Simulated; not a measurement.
# YLuN2: one candidate of a structure search, part 2 of 3

Aim: relax a trial structure of YLuN2 and see where it ends.

DFT PBE, scalar-relativistic, plane waves, PAW. Earlier steps stand in the parts before.

## Step 3: Coarse relaxation

Contents of input.yaml:

```yaml
crystal:
  lattice:
    - [3.12687208, 0.0, 0.0]
    - [-1.56343604, 2.70795066, 0.0]
    - [0.0, 0.0, 7.81696907]
  atoms:
    - { symbol: "Y", position: [0.0, 0.0, 0.5] }
    - { symbol: Lu, position: [0.0, 0.0, 0.0] }
    - { symbol: "N", position: [0.0, 0.0, 0.80216028] }
    - { symbol: "N", position: [0.0, 0.0, 0.19783972] }
basis:
  ecutwfc: 420
kpoints:
  mp_grid: { grid: [6, 6, 2] }
hamiltonian:
  xc: pbe
scf:
  occupations: { method: gaussian, width: 0.1 }
  lower_state_search: "off"
output:
  forces: true
  stress: true
  eigenvalues: true
relax:
  adjacent_minimum: "off"
  f_tol: 0.04
  max_steps: 70
  cell: { stress_tol: 0.4 }
```

Started as:

```
> dft run input.yaml --threads 1 --pin off --max-ram 2560MiB --backend cpu --events-out ev --progress --plain --runs-dir out
```

Log:

```text
Warning: RAYON_NUM_THREADS=1 ignored (pool sized by the plan → 1); use --threads N
Engine: dft, aarch64-unknown-linux-gnu
Pseudopotentials: kind: paw
Pseudopotential: Y, paw, valence charge 11, recommended cutoff 420 eV (normal), Y.paw
Pseudopotential: Lu, paw, valence charge 25, recommended cutoff 420 eV (normal), Lu.paw
Pseudopotential: N, paw, valence charge 5, recommended cutoff 420 eV (normal), N.paw
Functional definition: PBE
  parameter kappa = 0.804
  parameter beta = 0.06672455060314922
  exchange = pbe_x(kappa = kappa, mu = beta*pi^2/3)
  correlation = pbe_c(beta = beta)
Crystal: 4 atoms, lattice volume = 66.190 Å³
Basis set: ecut = 420 eV, 1275 PW (Γ), exchange–correlation on 48×48×108 points (8 copies of the dense FFT grid, shifted against one another)
Bands: 28, of which v1, the nominal top of the filled ones, is band 23 counted from 1 (22 counted from 0)
Symmetry: 24 space group operations
Space group: P6/mmm (ITA 191), of the structure as read, at distance tolerance 4.0e-5 Å
k-points: 14 of 72
Non-local potential: Y, projectors of the file, l = 0: 3, l = 1: 2, l = 2: 2, l = 3: 1
Non-local potential: Lu, projectors of the file, l = 0: 3, l = 1: 2, l = 2: 2, l = 3: 3
Non-local potential: N, projectors of the file, l = 0: 2, l = 1: 2, l = 2: 1
PAW form: soft (Blöchl's): semilocal exchange-correlation on the pseudo side does not see the compensation charge
PAW one-centre angular grid: Y, 590 points (default); XC on 64 Gauss nodes
PAW one-centre angular grid: Lu, 590 points (default); XC on 64 Gauss nodes
PAW one-centre angular grid: N, 110 points (default); XC on 64 Gauss nodes
Initial density: superposition of atomic densities (neutral atoms: chi_scale 0, normalization atom), corrected by the library's trained network
Initial wavefunctions: pseudopotential atomic-orbital guess
Functional: x = pbe(κ = 0.804, μ = 0.2195149727645171), c = pbe(β = 0.06672455060314922)
SCF iter   1: F=—  HF=-19341.200603 eV  |F-HF|=—  |Δ(HF+E_count)|=         —  Δρ=7.54e-2  dr2=2.03e1  ethr=1.77e-3  ⟨swp⟩=6.4  Hψ=2265  notcnv=0
preconditioner: auto → Kerker (q_TF=auto, 2.568 Å⁻¹)  [metal: Δε(μ)=0.022 eV  Ē_g=13.124 eV  σ=0.100 eV  W_gap=0.12  n_scr=24 (ndim 8)  ℏωp=28.9 eV  f_vac=0.000  D(μ)=6.09/eV (n_scr^D=70)]
SCF iter   2: F=—  HF=-19339.829567 eV  |F-HF|=—  |Δ(HF+E_count)|=    1.37e0  Δρ=3.35e-2  dr2=3.97e0  ethr=1.77e-3  ⟨swp⟩=3.5  Hψ=951  notcnv=0  defer=8
SCF iter   3: F=—  HF=-19339.463937 eV  |F-HF|=—  |Δ(HF+E_count)|=   3.66e-1  Δρ=1.92e-2  dr2=3.78e-1  ethr=1.77e-3  ⟨swp⟩=3.3  Hψ=991  notcnv=0  defer=5
SCF iter   4: F=—  HF=-19339.302266 eV  |F-HF|=—  |Δ(HF+E_count)|=   1.62e-1  Δρ=1.06e-2  dr2=1.24e-1  ethr=8.21e-4  ⟨swp⟩=2.9  Hψ=951  notcnv=0  defer=7
SCF iter   5: F=—  HF=-19339.319582 eV  |F-HF|=—  |Δ(HF+E_count)|=   1.73e-2  Δρ=1.26e-2  dr2=2.46e-1  ethr=2.70e-4  ⟨swp⟩=3.0  Hψ=1078  notcnv=0  defer=7
SCF iter   6: F=—  HF=-19339.311528 eV  |F-HF|=—  |Δ(HF+E_count)|=   8.05e-3  Δρ=6.50e-3  dr2=6.72e-2  ethr=2.70e-4  ⟨swp⟩=1.1  Hψ=387  notcnv=0  defer=7
SCF iter   7: F=—  HF=-19339.310145 eV  |F-HF|=—  |Δ(HF+E_count)|=   1.38e-3  Δρ=2.44e-3  dr2=1.13e-2  ethr=1.46e-4  ⟨swp⟩=1.3  Hψ=389  notcnv=0  defer=7
SCF iter   8: F=—  HF=-19339.309845 eV  |F-HF|=—  |Δ(HF+E_count)|=   2.99e-4  Δρ=6.98e-4  dr2=1.13e-3  ethr=2.46e-5  ⟨swp⟩=1.6  Hψ=435  notcnv=0  defer=7
SCF iter   9: F=—  HF=-19339.309838 eV  |F-HF|=—  |Δ(HF+E_count)|=   7.73e-6  Δρ=1.10e-4  dr2=7.33e-6  ethr=2.45e-6  ⟨swp⟩=2.0  Hψ=557  notcnv=0  defer=7
SCF iter  10: F=—  HF=-19339.309867 eV  |F-HF|=—  |Δ(HF+E_count)|=   2.95e-5  Δρ=3.62e-5  dr2=7.99e-7  ethr=1.59e-8  ⟨swp⟩=2.9  Hψ=901  notcnv=0  defer=7
SCF iter  11: F=—  HF=-19339.309868 eV  |F-HF|=—  |Δ(HF+E_count)|=   2.60e-7  Δρ=1.09e-5  dr2=1.02e-7  ethr=1.74e-9  ⟨swp⟩=2.1  Hψ=636  notcnv=0  defer=7
SCF iter  12: F=-19339.309868 eV  HF=-19339.309868 eV  |F-HF|=7.17e-9  |Δ(HF+E_count)|=   1.21e-8  Δρ=3.25e-6  dr2=1.31e-8  ethr=2.17e-10  ⟨swp⟩=9.7  Hψ=2378  notcnv=0
SCF 1 converged in 12 iterations: F = -19339.309868 eV  dr2 = 1.31e-8
relax step   1: F+E_penalty+E_count = -19339.30986755 eV  Δ(F+E_penalty+E_count) = +0.000e0 eV  max|allowed force component| = 1.458e1 eV/Å  Δτ_max = 0.0000 Å  P = +44.849 GPa  Ω = 66.190 Å³  (12 SCF iters, dr2 threshold 1.00e-7 eV, accepted)
Crystal: 4 atoms, lattice volume = 72.870 Å³
Basis set: ecut = 420 eV, 1455 PW (Γ), exchange–correlation on 48×48×108 points (8 copies of the dense FFT grid, shifted against one another)
Initial density: handed on by an earlier stage of this run
Initial wavefunctions: those handed on with the density
SCF iter   1: F=—  HF=-19343.083117 eV  |F-HF|=—  |Δ(HF+E_count)|=         —  Δρ=4.04e-2  dr2=3.84e0  ethr=3.10e-3  ⟨swp⟩=11.4  Hψ=2669  notcnv=0
preconditioner: auto → Kerker (q_TF=auto, 2.527 Å⁻¹)  [metal: Δε(μ)=0.129 eV  Ē_g=11.951 eV  σ=0.100 eV  W_gap=0.49  n_scr=24 (ndim 8)  ℏωp=27.5 eV  f_vac=0.002  D(μ)=1.89/eV (n_scr^D=4)]
SCF iter   2: F=—  HF=-19342.715117 eV  |F-HF|=—  |Δ(HF+E_count)|=   3.68e-1  Δρ=1.43e-2  dr2=4.54e-1  ethr=3.10e-3  ⟨swp⟩=3.0  Hψ=836  notcnv=0  defer=6
SCF iter   3: F=—  HF=-19342.647059 eV  |F-HF|=—  |Δ(HF+E_count)|=   6.81e-2  Δρ=9.98e-3  dr2=9.33e-2  ethr=9.86e-4  ⟨swp⟩=3.1  Hψ=766  notcnv=0  defer=6
SCF iter   4: F=—  HF=-19342.637513 eV  |F-HF|=—  |Δ(HF+E_count)|=   9.55e-3  Δρ=6.66e-3  dr2=5.18e-2  ethr=2.03e-4  ⟨swp⟩=2.9  Hψ=898  notcnv=0  defer=6
SCF iter   5: F=—  HF=-19342.631412 eV  |F-HF|=—  |Δ(HF+E_count)|=   6.10e-3  Δρ=3.75e-3  dr2=4.50e-2  ethr=1.13e-4  ⟨swp⟩=2.9  Hψ=788  notcnv=0  defer=6
SCF iter   6: F=—  HF=-19342.628838 eV  |F-HF|=—  |Δ(HF+E_count)|=   2.57e-3  Δρ=1.06e-3  dr2=3.45e-3  ethr=9.77e-5  ⟨swp⟩=2.0  Hψ=505  notcnv=0  defer=6
SCF iter   7: F=—  HF=-19342.629202 eV  |F-HF|=—  |Δ(HF+E_count)|=   3.63e-4  Δρ=5.09e-4  dr2=2.12e-4  ethr=7.50e-6  ⟨swp⟩=2.1  Hψ=652  notcnv=0  defer=6
SCF iter   8: F=—  HF=-19342.629150 eV  |F-HF|=—  |Δ(HF+E_count)|=   5.19e-5  Δρ=6.02e-4  dr2=9.56e-4  ethr=4.61e-7  ⟨swp⟩=3.0  Hψ=1002  notcnv=0  defer=6
SCF iter   9: F=—  HF=-19342.629098 eV  |F-HF|=—  |Δ(HF+E_count)|=   5.21e-5  Δρ=9.42e-5  dr2=1.42e-5  ethr=4.61e-7  ⟨swp⟩=1.5  Hψ=400  notcnv=0  defer=6
SCF iter  10: F=—  HF=-19342.628932 eV  |F-HF|=—  |Δ(HF+E_count)|=   1.66e-4  Δρ=3.44e-5  dr2=8.45e-7  ethr=3.08e-8  ⟨swp⟩=3.2  Hψ=955  notcnv=0  defer=6
SCF iter  11: F=-19342.628932 eV  HF=-19342.628932 eV  |F-HF|=3.35e-9  |Δ(HF+E_count)|=   1.70e-7  Δρ=7.28e-6  dr2=3.10e-8  ethr=8.70e-10  ⟨swp⟩=11.3  Hψ=2629  notcnv=0
the search or the solves at the SCF's close seem to have found levels that the self-consistency loop had missed (the run counts 1). By its estimate they hold under 1e-12 electrons; where the run keeps them, the occupations were computed again with them
SCF 2 converged in 11 iterations: F = -19342.628932 eV  dr2 = 3.10e-8
relax step   2: F+E_penalty+E_count = -19342.62893232 eV  Δ(F+E_penalty+E_count) = -3.319e0 eV  max|allowed force component| = 6.662e0 eV/Å  Δτ_max = 0.1242 Å  P = +22.414 GPa  Ω = 72.870 Å³  energy of the carried Pulay correction = -1.653e-2 eV  (11 SCF iters, dr2 threshold 4.00e-7 eV, accepted)
Crystal: 4 atoms, lattice volume = 80.053 Å³
Basis set: ecut = 420 eV, 1599 PW (Γ), exchange–correlation on 48×48×108 points (8 copies of the dense FFT grid, shifted against one another)
SCF iter   1: F=—  HF=-19344.402847 eV  |F-HF|=—  |Δ(HF+E_count)|=         —  Δρ=4.67e-2  dr2=2.65e0  ethr=3.10e-3  ⟨swp⟩=11.4  Hψ=2638  notcnv=0
preconditioner: auto → Kerker (q_TF=auto, 2.488 Å⁻¹)  [metal: Δε(μ)=0.037 eV  Ē_g=11.569 eV  σ=0.100 eV  W_gap=0.21  n_scr=24 (ndim 8)  ℏωp=26.2 eV  f_vac=0.003  D(μ)=6.89/eV (n_scr^D=80)]
SCF iter   2: F=—  HF=-19344.172785 eV  |F-HF|=—  |Δ(HF+E_count)|=   2.30e-1  Δρ=1.18e-2  dr2=2.60e-1  ethr=3.10e-3  ⟨swp⟩=3.0  Hψ=839  notcnv=0  defer=4
SCF iter   3: F=—  HF=-19344.121607 eV  |F-HF|=—  |Δ(HF+E_count)|=   5.12e-2  Δρ=6.81e-3  dr2=9.69e-2  ethr=5.65e-4  ⟨swp⟩=2.9  Hψ=733  notcnv=0  defer=5
SCF iter   4: F=—  HF=-19344.109714 eV  |F-HF|=—  |Δ(HF+E_count)|=   1.19e-2  Δρ=3.23e-3  dr2=2.64e-2  ethr=2.11e-4  ⟨swp⟩=2.4  Hψ=748  notcnv=0  defer=4
SCF iter   5: F=—  HF=-19344.106244 eV  |F-HF|=—  |Δ(HF+E_count)|=   3.47e-3  Δρ=1.48e-3  dr2=8.39e-3  ethr=5.74e-5  ⟨swp⟩=2.2  Hψ=737  notcnv=0  defer=4
SCF iter   6: F=—  HF=-19344.105952 eV  |F-HF|=—  |Δ(HF+E_count)|=   2.92e-4  Δρ=8.70e-4  dr2=8.61e-4  ethr=1.82e-5  ⟨swp⟩=1.3  Hψ=481  notcnv=0  defer=4
SCF iter   7: F=—  HF=-19344.106084 eV  |F-HF|=—  |Δ(HF+E_count)|=   1.32e-4  Δρ=4.30e-4  dr2=3.14e-4  ethr=1.87e-6  ⟨swp⟩=2.9  Hψ=898  notcnv=0  defer=4
SCF iter   8: F=—  HF=-19344.106150 eV  |F-HF|=—  |Δ(HF+E_count)|=   6.60e-5  Δρ=1.95e-4  dr2=4.46e-5  ethr=6.82e-7  ⟨swp⟩=2.6  Hψ=789  notcnv=0  defer=4
SCF iter   9: F=—  HF=-19344.106148 eV  |F-HF|=—  |Δ(HF+E_count)|=   1.86e-6  Δρ=6.48e-5  dr2=1.47e-5  ethr=9.70e-8  ⟨swp⟩=2.9  Hψ=837  notcnv=0  defer=4
SCF iter  10: F=—  HF=-19344.106148 eV  |F-HF|=—  |Δ(HF+E_count)|=   4.16e-7  Δρ=2.88e-5  dr2=1.20e-6  ethr=3.20e-8  ⟨swp⟩=2.4  Hψ=612  notcnv=0  defer=4
SCF iter  11: F=-19344.106148 eV  HF=-19344.106148 eV  |F-HF|=6.55e-8  |Δ(HF+E_count)|=   4.81e-8  Δρ=1.13e-5  dr2=1.04e-7  ethr=8.70e-10  ⟨swp⟩=10.4  Hψ=2425  notcnv=0
SCF 3 converged in 11 iterations: F = -19344.106148 eV  dr2 = 1.04e-7
relax step   3: F+E_penalty+E_count = -19344.10614754 eV  Δ(F+E_penalty+E_count) = -1.477e0 eV  max|allowed force component| = 4.507e0 eV/Å  Δτ_max = 0.0927 Å  P = +15.045 GPa  Ω = 80.053 Å³  energy of the carried Pulay correction = -3.263e-2 eV  (11 SCF iters, dr2 threshold 4.00e-7 eV, accepted)
[... from here on, the SCF cycles and remarks between the steps are left out ...]
relax step   4: F+E_penalty+E_count = -19345.61308521 eV  Δ(F+E_penalty+E_count) = -1.507e0 eV  max|allowed force component| = 4.715e-1 eV/Å  Δτ_max = 0.1573 Å  P = +6.833 GPa  Ω = 89.134 Å³  energy of the carried Pulay correction = -5.088e-2 eV  (11 SCF iters, dr2 threshold 4.00e-7 eV, accepted)
relax step   5: F+E_penalty+E_count = -19345.74339318 eV  Δ(F+E_penalty+E_count) = -1.303e-1 eV  max|allowed force component| = 2.281e-1 eV/Å  Δτ_max = 0.0070 Å  P = -1.667 GPa  Ω = 99.274 Å³  energy of the carried Pulay correction = -6.895e-2 eV  (9 SCF iters, dr2 threshold 4.00e-7 eV, accepted)
relax step   6: F+E_penalty+E_count = -19345.75910348 eV  Δ(F+E_penalty+E_count) = -1.571e-2 eV  max|allowed force component| = 5.498e-2 eV/Å  Δτ_max = 0.0108 Å  P = -0.026 GPa  Ω = 97.855 Å³  energy of the carried Pulay correction = -6.655e-2 eV  (8 SCF iters, dr2 threshold 4.00e-7 eV, accepted)
relax step   7: F+E_penalty+E_count = -19345.75917097 eV  Δ(F+E_penalty+E_count) = -6.749e-5 eV  max|allowed force component| = 1.762e-2 eV/Å  Δτ_max = 0.0023 Å  P = +0.037 GPa  Ω = 98.131 Å³  energy of the carried Pulay correction = -6.702e-2 eV  (8 SCF iters, dr2 threshold 4.00e-7 eV, accepted)
relax step   8: F+E_penalty+E_count = -19346.11430192 eV  Δ(F+E_penalty+E_count) = -3.551e-1 eV  max|allowed force component| = 3.018e-3 eV/Å  Δτ_max = 0.0000 Å  P = +3.426 GPa  Ω = 98.131 Å³  stress off target by 4.36e0 GPa  SCF on the basis re-selected at this cell (its energy is not comparable with the rows above)  (10 SCF iters)
relax step   9: F+E_penalty+E_count = -19346.27725504 eV  Δ(F+E_penalty+E_count) = -1.630e-1 eV  max|allowed force component| = 2.082e-2 eV/Å  Δτ_max = 0.0030 Å  P = +1.988 GPa  Ω = 106.338 Å³  energy of the carried Pulay correction = -1.362e-2 eV  (9 SCF iters, dr2 threshold 4.00e-7 eV, accepted)
relax step  10: F+E_penalty+E_count = -19346.35632040 eV  Δ(F+E_penalty+E_count) = -7.907e-2 eV  max|allowed force component| = 1.373e-2 eV/Å  Δτ_max = 0.0016 Å  P = +0.777 GPa  Ω = 114.813 Å³  energy of the carried Pulay correction = -3.534e-2 eV  (8 SCF iters, dr2 threshold 4.00e-7 eV, accepted)
relax step  11: F+E_penalty+E_count = -19346.36260927 eV  Δ(F+E_penalty+E_count) = -6.289e-3 eV  max|allowed force component| = 2.458e-2 eV/Å  Δτ_max = 0.0014 Å  P = -0.063 GPa  Ω = 122.410 Å³  energy of the carried Pulay correction = -5.430e-2 eV  (7 SCF iters, dr2 threshold 4.00e-7 eV, accepted)
relax step  12: F+E_penalty+E_count = -19346.46321191 eV  Δ(F+E_penalty+E_count) = -1.006e-1 eV  max|allowed force component| = 2.870e-2 eV/Å  Δτ_max = 0.0000 Å  P = +0.611 GPa  Ω = 122.410 Å³  stress off target by 8.29e-1 GPa  SCF on the basis re-selected at this cell (its energy is not comparable with the rows above)  (8 SCF iters)
relax step  13: F+E_penalty+E_count = -19346.47710076 eV  Δ(F+E_penalty+E_count) = -1.389e-2 eV  max|allowed force component| = 4.682e-3 eV/Å  Δτ_max = 0.0005 Å  P = +0.324 GPa  Ω = 127.579 Å³  energy of the carried Pulay correction = -6.108e-3 eV  (8 SCF iters, dr2 threshold 4.00e-7 eV, accepted)
relax step  14: F+E_penalty+E_count = -19346.47341515 eV  Δ(F+E_penalty+E_count) = +3.686e-3 eV  max|allowed force component| = 9.446e-4 eV/Å  Δτ_max = 0.0000 Å  P = -0.082 GPa  Ω = 134.542 Å³  energy of the carried Pulay correction = -1.737e-2 eV  (8 SCF iters, dr2 threshold 4.00e-7 eV, accepted)
iter 1 solved again at ethr=2.12e-7 eV; its pass at ethr=3.10e-3 eV (dr2=9.75e-5 eV) is discarded
SCF iter   1: F=—  HF=-19346.493943 eV  |F-HF|=—  |Δ(HF+E_count)|=         —  Δρ=4.43e-4  dr2=6.57e-5  ethr=2.12e-7  ⟨swp⟩=4.0  Hψ=3319  notcnv=0
preconditioner: auto → LDOS  [insulator: Δε(μ)=0.108 eV  Ē_g=6.094 eV  σ=0.100 eV  W_gap=0.53  n_scr=34 (ndim 8)  ℏωp=17.5 eV  f_vac=0.089  D(μ)=2.95/eV (n_scr^D=22)  ε∞_Penn≈9.3  β→1.0]
SCF iter   2: F=—  HF=-19346.494291 eV  |F-HF|=—  |Δ(HF+E_count)|=   3.48e-4  Δρ=2.29e-4  dr2=7.00e-5  ethr=1.43e-7  ⟨swp⟩=2.0  Hψ=705  notcnv=0
SCF iter   3: F=—  HF=-19346.494283 eV  |F-HF|=—  |Δ(HF+E_count)|=   8.09e-6  Δρ=1.24e-4  dr2=1.71e-5  ethr=1.43e-7  ⟨swp⟩=2.1  Hψ=718  notcnv=0
SCF iter   4: F=—  HF=-19346.494267 eV  |F-HF|=—  |Δ(HF+E_count)|=   1.59e-5  Δρ=1.19e-5  dr2=1.13e-7  ethr=3.71e-8  ⟨swp⟩=2.1  Hψ=701  notcnv=0
SCF iter   5: F=—  HF=-19346.494269 eV  |F-HF|=—  |Δ(HF+E_count)|=   1.99e-6  Δρ=3.47e-6  dr2=1.54e-8  ethr=2.45e-10  ⟨swp⟩=2.2  Hψ=747  notcnv=0
SCF iter   6: F=-19346.494269 eV  HF=-19346.494269 eV  |F-HF|=3.38e-10  |Δ(HF+E_count)|=   1.03e-8  Δρ=8.95e-7  dr2=1.73e-9  ethr=5.57e-12  ⟨swp⟩=7.8  Hψ=2226  notcnv=0
SCF 15 converged in 6 iterations: F = -19346.494269 eV  dr2 = 1.73e-9
relax step  15: F+E_penalty+E_count = -19346.49426938 eV  Δ(F+E_penalty+E_count) = -2.085e-2 eV  max|allowed force component| = 2.273e-3 eV/Å  Δτ_max = 0.0000 Å  P = -0.036 GPa  Ω = 134.542 Å³  stress off target by 2.09e-1 GPa  SCF on the basis re-selected at this cell (its energy is not comparable with the rows above)  (6 SCF iters)
basis re-selected at this cell: Δ(F+E_penalty+E_count) = -2.085e-2 eV, ΔP = +0.046 GPa vs the last step (what re-selecting the basis moved, of the pressure what is left beyond the Pulay correction that the steps carried, after the strain that the cell walked since its last selection, with what the two solves' SCF thresholds leave and, on support functions, any second-order correction that the steps lacked; it is no measure of the basis error at this ecutwfc). This SCF's stress stands 2.09e-1 GPa from its target on what of the cell is left free (relax.cell.stress_tol is 4.00e-1 GPa) and its largest allowed force component is 2.27e-3 eV/Å (relax.f_tol is 4.00e-2 eV/Å): within both
SCF converged after 6 iterations
Free energy (F): -19346.494269 eV
Harris-Foulkes:  -19346.494269 eV  (|F-HF|=3.38e-10)
Internal energy: -19346.479451 eV  (E = F + TS)
E sigma→0 (E₀):  -19346.486860 eV
Entropy (-TS):   -0.014818 eV (-3.705 meV/atom)
Fermi energy:    4.180689 eV
--- Per-component energies (eV) ---
  E_band       = -432.080671
  E_kinetic    = 978.339787
  E_local      = -10907.194009  (includes V_loc(G=0)·N_el)
  E_nonlocal   = 718.835333
  E_hartree    = 4560.159742
  E_xc         = -508.352374
  E_vxc        = -605.273081  (∫ρ·V_xc dr)
  E_paw        = -10452.578540  (= ΣΔE_a)
  E_vpaw       = 262.889363  (= ΣTr[D̂ρ^β])
  E_aug_tail   = 0.000224  (compensation charges beyond the density's cutoff)
  E_ewald      = -3735.689613
  E_smearing   = -0.014818  (= −TS)
  E_closure    = 0.000000  (closes the sum)
  Σ components = -19346.494269   (vs F -19346.494269, Δ=0.00e0)
--- Forces (eV/Å), atoms counted from 1 ---
  atom   1  Y      0.00000000     0.00000000     0.00000000
  atom   2  Lu    -0.00000000    -0.00000000     0.00000000
  atom   3  N      0.00000000     0.00000000     0.00227255
  atom   4  N      0.00000000     0.00000000    -0.00227255
  max |Σ_I F_I| component: 4.11e-33 eV/Å
--- Stress (GPa, compression-positive) ---
        0.050696       0.000000       0.000000
       -0.000000       0.050696       0.000000
        0.000000       0.000000      -0.208600
  P = ⅓ Tr σ = -0.0357 GPa (-0.357 kbar)
--- Band table (eV; the first three rows and the last of 14) ---
  k-point 0: bands = ["-51.7912", "-38.1776", "-22.6753", "-22.6753", "-22.4109", "-18.3768", "-18.3768", "-18.3147", "-8.4414", "-6.4630", "-0.7186", "-0.7039", "-0.5469", "-0.5469", "-0.5164", "-0.5164", "-0.4959", "0.5574", "2.4879", "2.5997", "2.5997", "3.1756", "3.9799", "3.9799", "5.1048", "6.2866", "6.2866", "6.8811"]
  k-point 1: bands = ["-51.7912", "-38.1776", "-22.6753", "-22.6753", "-22.4091", "-18.3768", "-18.3768", "-18.3238", "-7.6121", "-7.5464", "-0.7186", "-0.7039", "-0.6092", "-0.5469", "-0.5469", "-0.5198", "-0.5198", "2.4649", "2.7862", "2.9499", "2.9894", "3.1579", "3.1579", "3.1841", "3.1841", "6.3145", "6.3145", "6.8424"]
  k-point 2: bands = ["-51.7911", "-38.1769", "-22.6817", "-22.6770", "-22.4101", "-18.3899", "-18.3801", "-18.3130", "-8.4255", "-6.4485", "-0.7163", "-0.7066", "-0.5470", "-0.5460", "-0.5185", "-0.5168", "-0.4932", "0.5817", "2.3676", "2.5586", "2.6041", "3.5367", "3.9261", "4.1072", "5.1248", "6.0207", "6.5869", "6.6003"]
  k-point 13: bands = ["-51.7907", "-38.1745", "-22.6934", "-22.6934", "-22.4056", "-18.4135", "-18.4135", "-18.3158", "-7.5444", "-7.4747", "-0.7161", "-0.7078", "-0.6007", "-0.5452", "-0.5452", "-0.5266", "-0.5266", "2.5153", "2.5153", "2.5191", "2.5191", "2.8130", "2.9638", "5.7002", "5.7002", "6.0081", "6.0081", "7.0060"]
--- Relaxed structure (12 steps of the walk, 12 accepted, 3 SCFs on fresh bases) ---
  F+E_penalty+E_count = -19346.49426938 eV   max|allowed force component| = 2.273e-3 eV/Å   (the final SCF, on the basis selected at the relaxed cell)
  cell:  # Å, volume = 134.5421 Å³
    - [4.374972864099116, -7.443734135316543e-35, 0.0]
    - [-2.187486432049558, 3.7888376411773996, 0.0]
    - [0.0, 0.0, 8.116652607654114]
  atoms:
    - { symbol: Y, position: [-7.898211422000494e-37, -9.78149516118543e-37, 0.5] }
    - { symbol: Lu, position: [-6.70353714059748e-37, -1.1402098221606644e-36, 1.386985368339835e-20] }
    - { symbol: N, position: [1.0079050398911604e-36, 1.6148148926621274e-36, 0.7516004585975732] }
    - { symbol: N, position: [4.522698163686367e-37, 5.035444456170799e-37, 0.2483995414024269] }
```

Wall time 50 s (1 thread of Arm Neoverse V1, shared host); peak memory 0.42 GiB.

The steps of the relaxation:

```
step  E - E(step 1) (eV/cell)  largest force component (eV/Å)  pressure (GPa)  volume (Å³)
   1                   0.0000                         14.5825           44.85        66.19
   2                  -3.3191                          6.6618           22.41        72.87
   3                  -4.7963                          4.5069           15.04        80.05
   4                  -6.3032                          0.4715            6.83        89.13
   5                  -6.4335                          0.2281           -1.67        99.27
   6                  -6.4492                          0.0550           -0.03        97.86
   7                  -6.4493                          0.0176            0.04        98.13
   8                  -6.8044                          0.0030            3.43        98.13
   9                  -6.9674                          0.0208            1.99       106.34
  10                  -7.0465                          0.0137            0.78       114.81
  11                  -7.0527                          0.0246           -0.06       122.41
  12                  -7.1533                          0.0287            0.61       122.41
  13                  -7.1672                          0.0047            0.32       127.58
  14                  -7.1635                          0.0009           -0.08       134.54
  15                  -7.1844                          0.0023           -0.04       134.54
```

Step 1 is the start. Steps 8, 12, 15 each repeat the geometry before them on a plane-wave basis chosen anew, so the energy can jump there without any move. The walk judges its steps with a correction for the finite basis (Pulay term) that this column leaves out, so accepted steps can climb here and lower ones be refused.

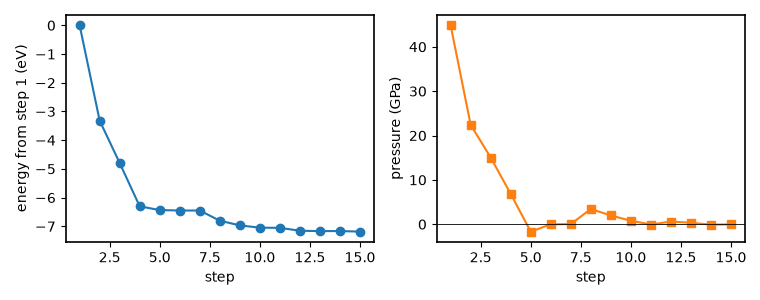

Energy and pressure along the relaxation.

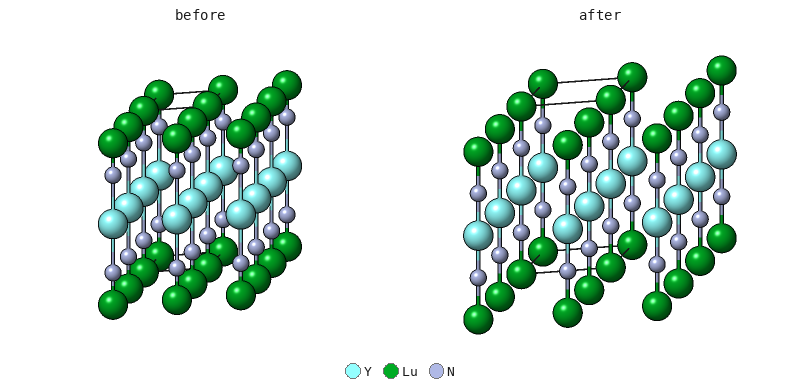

Before and after, at one scale.

|  | before | after | change |
| --- | --- | --- | --- |
| a (Å) | 3.127 | 4.375 | +39.9 % |
| b (Å) | 3.127 | 4.375 | +39.9 % |
| c (Å) | 7.817 | 8.117 | +3.8 % |
| volume (Å³/atom) | 16.55 | 33.64 | +103.3 % |
| shortest distance (Å) | 1.547 | 2.016 | +30.4 % |
| space group (0.01 Å) | P6/mmm | P6/mmm | same |

The end holds layers, chains or molecules that no bond joins, and this functional has no dispersion term, so the space between them comes out too large.

Forces and stress were held to the start's 24 operations: a distortion of lower symmetry was not tested.

(Part 2 of 3 ends here.)
